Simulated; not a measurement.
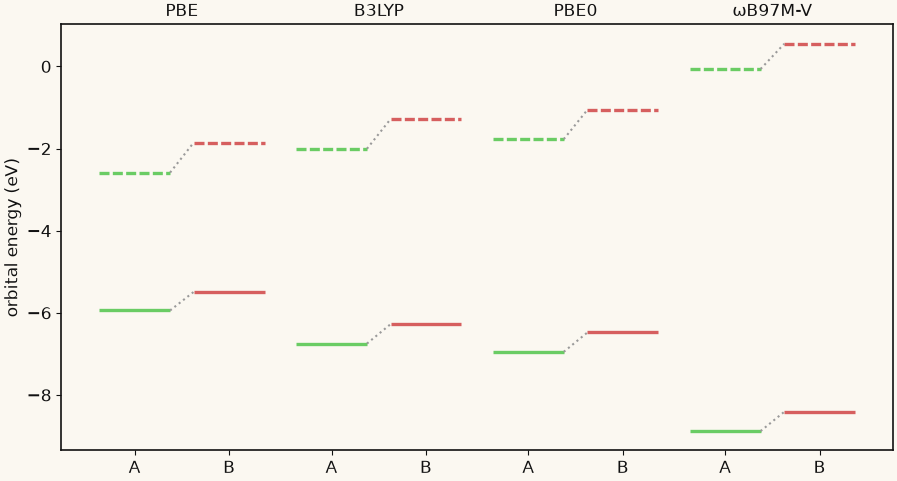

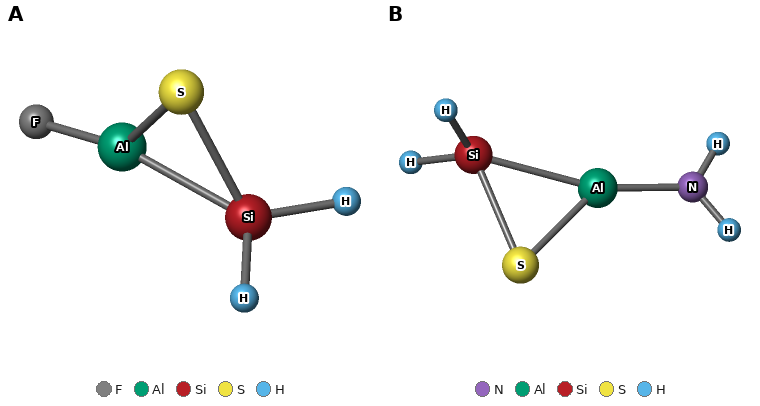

One change: A, AlSiH₂SF (SMILES [F][Al]1[SiH2][S]1), becomes B, AlSiNH₄S (SMILES [NH2][Al]1[SiH2][S]1). F on Al is replaced by NH₂. HOMO (solid) and LUMO (dashed) computed in def2-TZVPP at PBE0-D4/def2-TZVP geometries, both minima by their frequencies, gas phase. Empty levels above zero depend strongly on the basis.

Q: What does the change do to HOMO and LUMO?

A: PBE: the HOMO rises by 0.45 eV, the LUMO rises by 0.73 eV, and the separation goes from 3.36 to 3.64 eV. B3LYP: the HOMO rises by 0.47 eV, the LUMO rises by 0.72 eV, and the separation goes from 4.74 to 4.99 eV. PBE0: the HOMO rises by 0.47 eV, the LUMO rises by 0.71 eV, and the separation goes from 5.18 to 5.42 eV. ωB97M-V: the HOMO rises by 0.47 eV, the LUMO rises by 0.61 eV, and the separation goes from 8.82 to 8.96 eV.

Q: Do the functionals agree on the effect?

A: They agree on the direction for both levels; the HOMO shift lies between 0.45 and 0.47 eV and the LUMO shift between 0.61 and 0.73 eV, while the separations themselves differ by up to 5.5 eV between functionals.
